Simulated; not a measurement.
# The band structure of 1T-PbCl₂ 4 layers in an electric field

1T-PbCl₂ 4 layers; a = 4.349 Å in the plane. Calculated with the PBE functional (a plane-wave cutoff of 420 eV and 18 × 18 × 1 k-points). The field stands at right angles to the layer. Each panel has its zero at its own valence-band top.

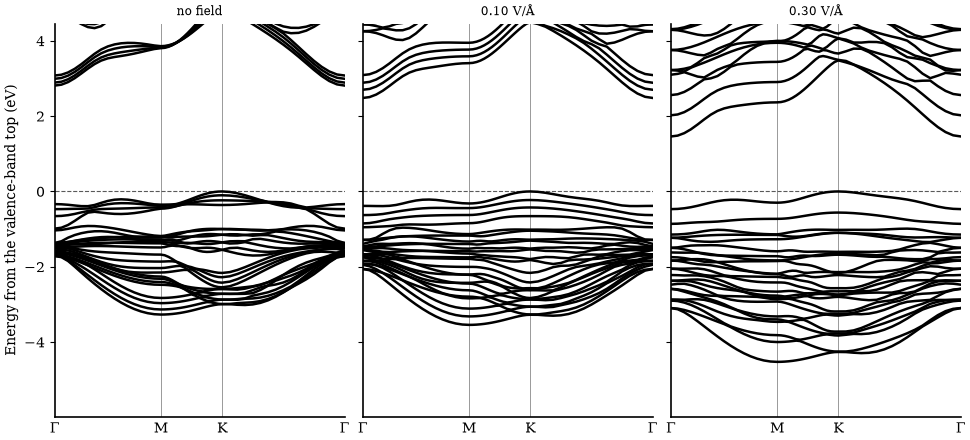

```
   field  gap on the path (eV)  smallest vertical gap (eV)  valence top  conduction bottom
no field                  2.81                        3.15            K                  Γ
0.10 V/Å                  2.48                        2.87            K                  Γ
0.30 V/Å                  1.46                        1.93            K                  Γ
```

The gap on this path is largest with no field, 2.81 eV, and smallest with 0.30 V/Å, 1.46 eV. PBE as a rule gives too small a gap, so the measured one is probably larger. Spin–orbit coupling is left out.

Wall times of the underlying runs (PBE-D3(BJ), PbCl2, 12 atoms, k-mesh 18×18×1, cutoff 420 eV), all on 4 threads of Intel Xeon Platinum 8375C at 2.90GHz (Ice Lake), shared host:

| run | runs | wall time |
| --- | --- | --- |
| SCF, bands and DOS | 1 | 60 s |
| SCF and bands | 2 | 61 to 65 s each |
